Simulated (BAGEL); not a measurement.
# HF/6-311+G(d,p) (density fitting with qzvpp-jkfit) run of [C3H5]+ (SMILES C=C[CH2+])

What is the vertical electron affinity of [C3H5]+ at HF/6-311+G** (density fitting with qzvpp-jkfit)? 

Program for the calculation: BAGEL 1.2.2.

3 further runs of the same task are left out: 2 that didn't finish, 1 set aside as unsound or not needed.

**1. Starting point**

[C3H5]+: 8 atoms, total charge +1, spin state singlet. As SMILES, `C=C[CH2+]`. The shape is that of a GFN2-xTB optimisation. This is one conformer, not always the lowest.

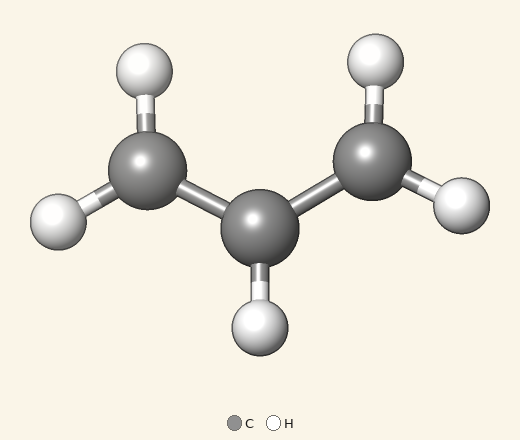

Viewed from a chosen angle; carbon grey, hydrogen white.

**2. A single-point energy at HF/6-311+G(d,p) (density fitting with qzvpp-jkfit)**

Input file input.json:

```json
{ "bagel" : [

{
  "title" : "molecule",
  "basis" : "6-311+gss.json",
  "df_basis" : "qzvpp-jkfit",
  "angstrom" : true,
  "geometry" : [
    { "atom" : "C", "xyz" : [      -0.431680,       0.929200,      -0.640040 ] },
    { "atom" : "C", "xyz" : [       0.288370,       0.270730,       0.333130 ] },
    { "atom" : "C", "xyz" : [       0.246320,      -1.103190,       0.426060 ] },
    { "atom" : "H", "xyz" : [      -1.045870,       0.390100,      -1.354500 ] },
    { "atom" : "H", "xyz" : [      -0.408640,       2.010450,      -0.726290 ] },
    { "atom" : "H", "xyz" : [       0.892890,       0.839450,       1.032560 ] },
    { "atom" : "H", "xyz" : [      -0.348010,      -1.700610,      -0.257880 ] },
    { "atom" : "H", "xyz" : [       0.806630,      -1.636120,       1.186960 ] }
  ]
},

{ "title" : "hf", "charge" : 1 },

{ "title" : "print", "file" : "orbitals.molden", "orbitals" : true }

]}
```

The basis set 6-311+G** is read from a file made from the Basis Set Exchange's data (not shown).

Run with:

```console
$ BAGEL_NUM_THREADS=1 BAGEL input.json > input.out
```

Output:

```text
* using 1 threads per process

  ===============================================================
  ===============================================================

  *** Geometry ***

  { "atom" : "C", "xyz" : [     -0.815757,      1.755934,     -1.209500 ] },
  { "atom" : "C", "xyz" : [      0.544940,      0.511606,      0.629524 ] },
  { "atom" : "C", "xyz" : [      0.465477,     -2.084727,      0.805137 ] },
  { "atom" : "H", "xyz" : [     -1.976408,      0.737182,     -2.559634 ] },
  { "atom" : "H", "xyz" : [     -0.772218,      3.799200,     -1.372489 ] },
  { "atom" : "H", "xyz" : [      1.687318,      1.586331,      1.951256 ] },
  { "atom" : "H", "xyz" : [     -0.657644,     -3.213687,     -0.487323 ] },
  { "atom" : "H", "xyz" : [      1.524310,     -3.091819,      2.243029 ] },

  Number of auxiliary basis functions:      315

  Since a DF basis is specified, we compute 2- and 3-index integrals:
    o Being stored without compression. Storage requirement is 0.023 GB

  Number of basis functions:       96
  Number of electrons      :       23

    * METHOD: MOLECULE                             0.27

  *** RHF ***

  === Nuclear Repulsion ===
    65.3367141788

      * DIIS with orbital gradients will be used.

  === RHF iteration (6-311+gss.json) ===
      0       -116.10896397          0.01806773           0.06
      1       -116.20822531          0.00661743           0.06
      2       -116.21968927          0.00183912           0.06
      3       -116.22087908          0.00032502           0.06
      4       -116.22092389          0.00011690           0.05
      5       -116.22093321          0.00002605           0.05
      6       -116.22093377          0.00000529           0.05
      7       -116.22093379          0.00000074           0.06
      8       -116.22093379          0.00000030           0.05
      9       -116.22093379          0.00000008           0.05
     10       -116.22093379          0.00000002           0.06
     11       -116.22093379          0.00000000           0.06
    * SCF iteration converged.

    * Permanent dipole moment:
           (    0.200567,     0.187242,     0.231716) a.u.

    * METHOD: HF                                   0.85

    * METHOD: PRINT                                0.08

  ===============================================================
```

Run time: 1.8 s. Hardware: 1 thread of AMD EPYC 7R43 (Zen 3), shared host; peak memory 0.083 GiB.

**3. Doublet neutral C3H5 at the same level**

Input file hf.json:

```json
{ "bagel" : [

{
  "title" : "molecule",
  "basis" : "6-311+gss.json",
  "df_basis" : "qzvpp-jkfit",
  "angstrom" : "true",
  "geometry" : [
    { "atom" : "C", "xyz" : [   -0.431680,    0.929200,   -0.640040 ] },
    { "atom" : "C", "xyz" : [    0.288370,    0.270730,    0.333130 ] },
    { "atom" : "C", "xyz" : [    0.246320,   -1.103190,    0.426060 ] },
    { "atom" : "H", "xyz" : [   -1.045870,    0.390100,   -1.354500 ] },
    { "atom" : "H", "xyz" : [   -0.408640,    2.010450,   -0.726290 ] },
    { "atom" : "H", "xyz" : [    0.892890,    0.839450,    1.032560 ] },
    { "atom" : "H", "xyz" : [   -0.348010,   -1.700610,   -0.257880 ] },
    { "atom" : "H", "xyz" : [    0.806630,   -1.636120,    1.186960 ] }
  ]
},
{ "title" : "uhf", "nopen" : 1 },
{ "title" : "print", "file" : "orbitals.molden", "orbitals" : "true" }

]}
```

The basis set 6-311+G** is read from a file made from the Basis Set Exchange's data (not shown).

Run with:

```console
$ BAGEL_NUM_THREADS=1 BAGEL hf.json > hf.out
```

Output:

```text
* using 1 threads per process

  ===============================================================
  ===============================================================

  *** Geometry ***

  { "atom" : "C", "xyz" : [     -0.815757,      1.755934,     -1.209500 ] },
  { "atom" : "C", "xyz" : [      0.544940,      0.511606,      0.629524 ] },
  { "atom" : "C", "xyz" : [      0.465477,     -2.084727,      0.805137 ] },
  { "atom" : "H", "xyz" : [     -1.976408,      0.737182,     -2.559634 ] },
  { "atom" : "H", "xyz" : [     -0.772218,      3.799200,     -1.372489 ] },
  { "atom" : "H", "xyz" : [      1.687318,      1.586331,      1.951256 ] },
  { "atom" : "H", "xyz" : [     -0.657644,     -3.213687,     -0.487323 ] },
  { "atom" : "H", "xyz" : [      1.524310,     -3.091819,      2.243029 ] },

  Number of auxiliary basis functions:      315

  Since a DF basis is specified, we compute 2- and 3-index integrals:
    o Being stored without compression. Storage requirement is 0.023 GB

  Number of basis functions:       96
  Number of electrons      :       23

    * METHOD: MOLECULE                             0.31

  *** Open-shell HF ***

  === Nuclear Repulsion ===
    65.3367141788

      * DIIS with orbital gradients will be used.

  === UHF iteration (6-311+gss.json) ===
      0       -116.28277080          0.04957264           0.10
      1       -116.45411844          0.02224811           0.11
      2       -116.48621444          0.00982818           0.10
      3       -116.49446216          0.00107857           0.10
      4       -116.49666860          0.00042652           0.11
      5       -116.49759168          0.00024560           0.11
      6       -116.49856070          0.00010590           0.11
      7       -116.49868090          0.00002038           0.11
      8       -116.49868399          0.00000538           0.11
      9       -116.49868438          0.00000233           0.11
     10       -116.49868459          0.00000076           0.15
     11       -116.49868464          0.00000030           0.13
     12       -116.49868465          0.00000013           0.12
     13       -116.49868466          0.00000006           0.12
     14       -116.49868466          0.00000002           0.12
     15       -116.49868466          0.00000001           0.12
    * SCF iteration converged.

    * S^2 (UHF) is 0.9491

    * Permanent dipole moment:
           (   -0.009516,    -0.008869,    -0.010885) a.u.

    * METHOD: UHF                                  2.02

    * METHOD: PRINT                                0.08

  ===============================================================
```

Run time: 3.3 s. Hardware: 1 thread of AMD EPYC 7R43 (Zen 3), shared host; peak memory 0.084 GiB.

**4. Outcome**

At HF/6-311+G** (density fitting with qzvpp-jkfit):

```
                                           quantity          value
                      singlet [C3H5]+: total energy  -116.22093 Eh
                       singlet [C3H5]+: HOMO energy      -17.82 eV
                       singlet [C3H5]+: LUMO energy       -6.12 eV
                     singlet [C3H5]+: HOMO–LUMO gap       11.71 eV
                 doublet neutral C3H5: total energy  -116.49868 Eh
                doublet neutral C3H5: dipole moment         0.04 D
                         doublet neutral C3H5: ⟨S²⟩          0.949
vertical electron affinity (to the doublet neutral)       7.558 eV
```

**Reading.** At fixed nuclei the extra electron is bound by 7.56 eV (174 kcal/mol). ⟨S²⟩ (doublet neutral C3H5) is 0.95 where a pure doublet has 0.75: the reference is spin-contaminated.
